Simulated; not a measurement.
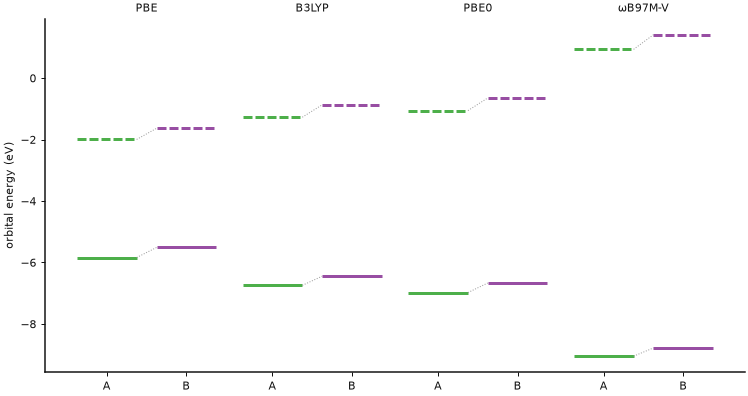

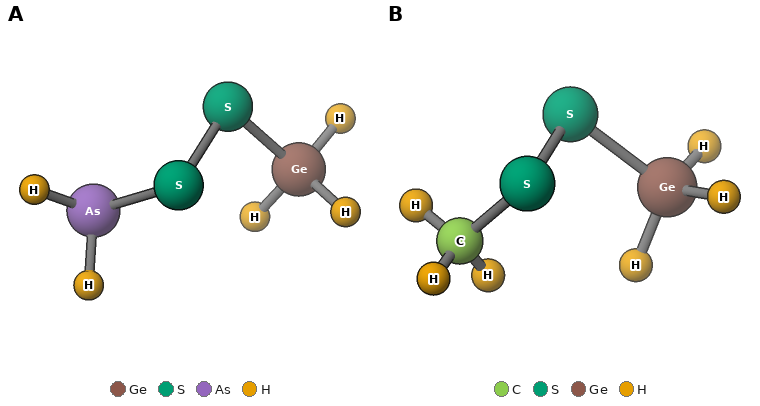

One change: A, GeAsH₅S₂ (SMILES [GeH3][S]S[AsH2]), becomes B, CH₆GeS₂ (SMILES CS[S][GeH3]). AsH₂ on S is replaced by CH₃. HOMO (solid) and LUMO (dashed) computed in def2-TZVPP at PBE0-D4/def2-TZVP geometries, both minima by their frequencies, gas phase. Empty levels above zero depend strongly on the basis.

> What does the change do to HOMO and LUMO?

PBE: the HOMO rises by 0.33 eV, the LUMO rises by 0.36 eV, and the separation goes from 3.84 to 3.88 eV. B3LYP: the HOMO rises by 0.30 eV, the LUMO rises by 0.40 eV, and the separation goes from 5.47 to 5.58 eV. PBE0: the HOMO rises by 0.31 eV, the LUMO rises by 0.41 eV, and the separation goes from 5.92 to 6.02 eV. ωB97M-V: the HOMO rises by 0.27 eV, the LUMO rises by 0.48 eV, and the separation goes from 9.98 to 10.19 eV.

> Do the functionals agree on the effect?

They agree on the direction for both levels; the HOMO shift lies between 0.27 and 0.33 eV and the LUMO shift between 0.36 and 0.48 eV, while the separations themselves differ by up to 6.3 eV between functionals.

Note: one conformer of each flexible molecule.
